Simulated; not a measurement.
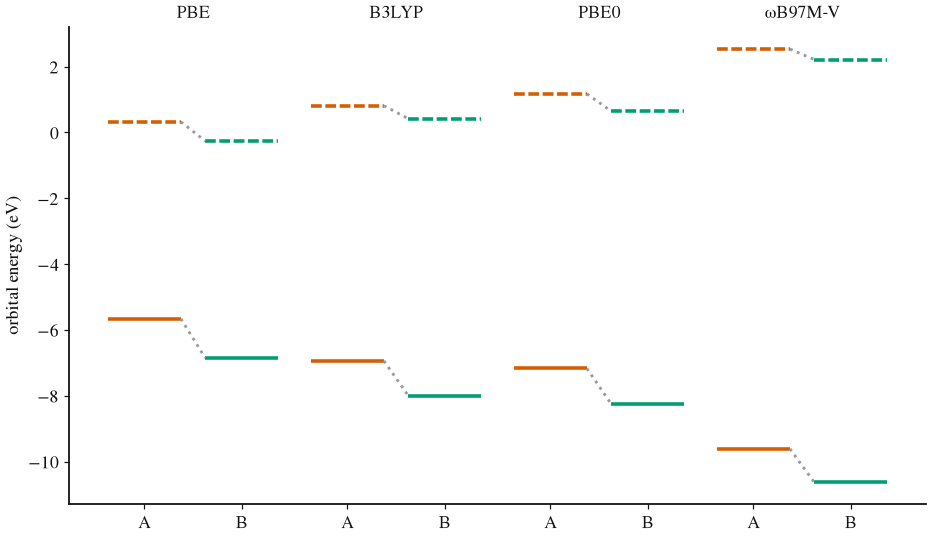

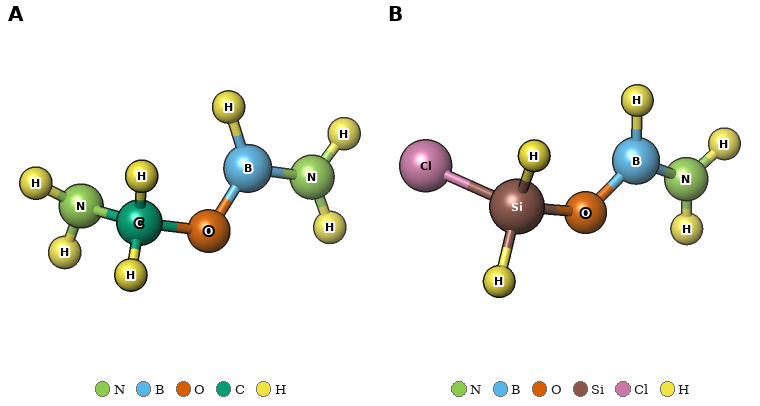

One change: A, CH₇BN₂O (SMILES NBOCN), becomes B, BSiNH₅OCl (SMILES NBO[SiH2]Cl). CH₄N (bound through C) on O is replaced by SiH₂Cl (bound through Si). HOMO (solid) and LUMO (dashed) computed in def2-TZVPP at PBE0-D4/def2-TZVP geometries, both minima by their frequencies, gas phase. Empty levels above zero depend strongly on the basis.

Q: What does the change do to HOMO and LUMO?

A: PBE: the HOMO falls by 1.19 eV, the LUMO falls by 0.58 eV, and the separation goes from 5.99 to 6.59 eV. B3LYP: the HOMO falls by 1.06 eV, the LUMO falls by 0.39 eV, and the separation goes from 7.75 to 8.42 eV. PBE0: the HOMO falls by 1.09 eV, the LUMO falls by 0.53 eV, and the separation goes from 8.35 to 8.90 eV. ωB97M-V: the HOMO falls by 1.02 eV, the LUMO falls by 0.32 eV, and the separation goes from 12.15 to 12.85 eV.

Q: Do the functionals agree on the effect?

A: They agree on the direction for both levels; the HOMO shift lies between −1.19 and −1.02 eV and the LUMO shift between −0.58 and −0.32 eV, while the separations themselves differ by up to 6.3 eV between functionals.

Caveats: one conformer of each flexible molecule.
